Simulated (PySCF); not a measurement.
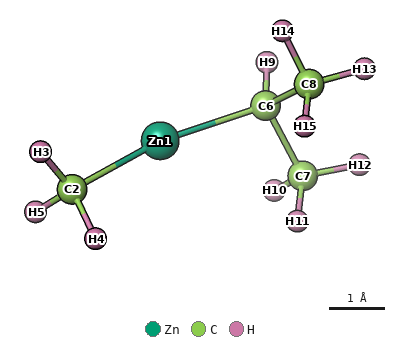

This is the input geometry for a relaxation of C4H10Zn. Style: ball-and-stick. Shown from a free direction.

The start comes from GFN2-xTB. Its atoms were then displaced at random by about 0.03 Å.

Method: PySCF, PBE0-D3(BJ)/def2-SVP geometry optimisation, gas phase.

```xyz
15

Zn   -0.6517   -0.0585    1.0714
C    -0.2630    0.0043    3.0633
H    -0.6330    0.9184    3.5440
H     0.9321   -0.0459    3.1832
H    -0.6982   -0.8392    3.5681
C    -0.5249    0.0053   -1.0103
C     0.3193   -1.2618   -1.3752
C     0.2922    1.2609   -1.4548
H    -1.4569   -0.0236   -1.5058
H    -0.2701   -2.1728   -1.1133
H     1.2160   -1.2960   -0.8172
H     0.5298   -1.2592   -2.4267
H     0.3806    1.2347   -2.5389
H    -0.3887    2.1529   -1.2313
H     1.1836    1.3044   -0.9123
```

Q: What does the optimiser find from here?

A: Over 7 geometry steps the energy falls by 0.693 eV. The atom that moves furthest after the best rigid fit is H11 (0.38 Å). Largest moves by element: H 0.38 Å, Zn 0.33 Å, C 0.23 Å. Some distances before and after: Zn1–C6 2.087 → 1.970 Å, C2–H4 1.202 → 1.102 Å, Zn1–C2 2.030 → 1.950 Å, C8–H15 1.044 → 1.104 Å. Among the angles between lasting bonds that change: C2–Zn1–C6 165.1° → 179.9°, H13–C8–H15 116.7° → 106.4°, Zn1–C6–H9 114.4° → 105.6°.

The structure at the end:

```xyz
15

Zn   -0.3307   -0.0028    1.1086
C    -0.3074    0.0232    3.0587
H    -0.7846    0.9342    3.4558
H     0.7226   -0.0081    3.4503
H    -0.8468   -0.8423    3.4776
C    -0.3564   -0.0265   -0.8615
C     0.3101   -1.2767   -1.4322
C     0.2513    1.2467   -1.4487
H    -1.4264   -0.0531   -1.1441
H    -0.1679   -2.2065   -1.0831
H     1.3773   -1.3379   -1.1573
H     0.2708   -1.2883   -2.5383
H     0.2106    1.2434   -2.5549
H    -0.2697    2.1575   -1.1111
H     1.3145    1.3610   -1.1755
```

The end point in the same view:

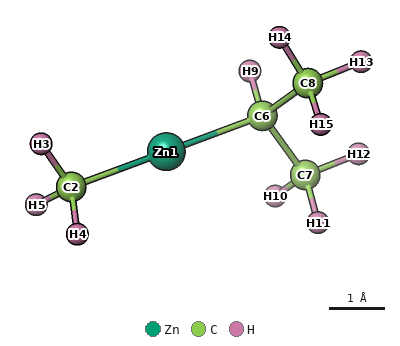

The PBE0-D3(BJ)/def2-SVP geometry optimisation behind this (15 atoms in its input) took 73 s of wall time on one thread of Arm Neoverse V1, with a peak memory of 0.53 GiB. The host was shared with other jobs, which can slow a run.
